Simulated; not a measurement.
# The band structure of MoTe₂, by shell

A single layer of MoTe₂ with a hexagonal cell, 3.7 Å from its lowest to its highest nuclei, a = 3.425 Å in the plane. Calculated with the PBEsol functional (a plane-wave cutoff of 420 eV and 12 × 12 × 1 k-points). The size of the dots shows how much of each state lies on each shell, as shares of the weight projected on atoms.

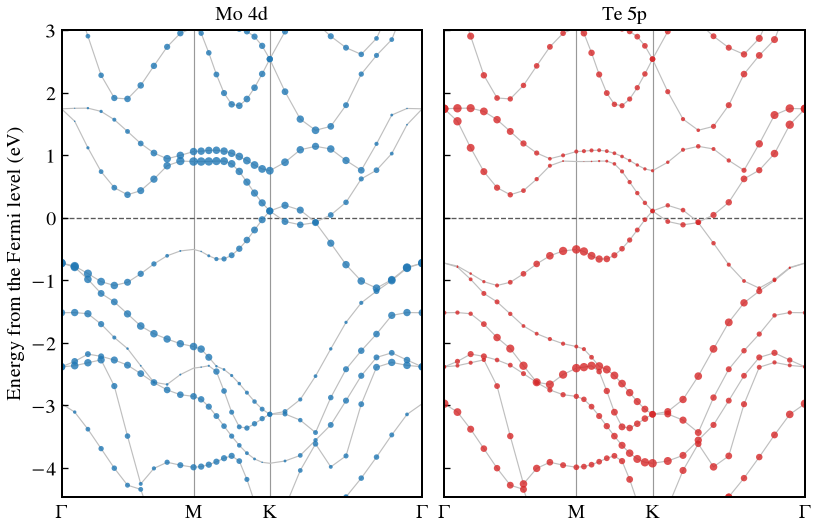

Within 0.3 eV of the Fermi level the states on these lines have 64 % of their weight on Mo 4d and 36 % on Te 5p. Spin–orbit coupling is left out.

Run time: 11 s on 4 threads of Arm Neoverse V1, shared host (SCF and bands, PBEsol, Te2Mo, 3 atoms, k-mesh 12×12×1, cutoff 420 eV).
